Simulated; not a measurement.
System: Ti$_{2}$VS$_{4}$, space group P3m1, 7 atoms in the cell.

```cif
data_structure
_symmetry_space_group_name_H-M 'P 1'
_symmetry_Int_Tables_number 1
_cell_length_a 6.0369
_cell_length_b 6.0369
_cell_length_c 4.7275
_cell_angle_alpha 90.000
_cell_angle_beta 90.000
_cell_angle_gamma 120.000
_cell_volume 149.21
loop_
_atom_site_label
_atom_site_type_symbol
_atom_site_fract_x
_atom_site_fract_y
_atom_site_fract_z
_atom_site_occupancy
Ti1 Ti 0.66667 0.33333 0.82528 1
Ti2 Ti 0.00000 0.00000 0.14403 1
V1 V 0.00000 0.00000 0.59407 1
S1 S 0.17979 0.82021 0.84262 1
S2 S 0.17979 0.35959 0.84262 1
S3 S 0.64041 0.82021 0.84262 1
S4 S 0.66667 0.33333 0.32555 1
```

Computed with an electronic-structure code: DFT PBE, scalar-relativistic, plane waves, PAW, spin-polarised, 6×6×8 k mesh.

What does the calculation give for the electronic structure? The path is Γ–M–K–Γ–A–L–H–A|L–M|H–K.

A metal: bands cross the Fermi level along this path. At Γ the nearest levels lie 0.23 eV below and 0.25 eV above the Fermi level. The density of states at the Fermi level is about 7.1 per eV and cell (mean within 0.25 eV), or 1 per atom. By projected weight, the states within 0.3 eV of the Fermi level are Ti 3d (55 %), V 3d (30 %) and S 3p (15 %).

The structure is an invented one, so it need not be a known or stable phase.

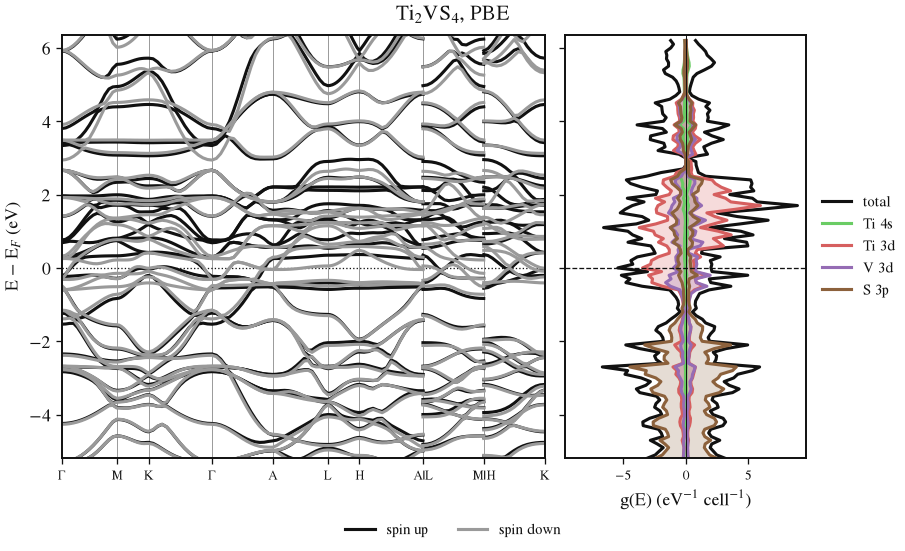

Band structure and density of states. Energies are counted from the Fermi level. The partial curves are projected on Löwdin-orthogonalised atomic shells. Spin-down states are drawn negative.

Timing: a run of the calculation behind this (7 atoms in its input, 3 SCF iterations) took 2.7 min of wall time on one thread of Intel Xeon 6975P-C (Granite Rapids), with a peak memory of 1.1 GiB. Command: `dft run input.yaml --threads 1 --pin off --max-ram 2560MiB --backend cpu --events-out ev --progress --plain --runs-dir out`. The host was shared, so the time is rough. The program was a development build.
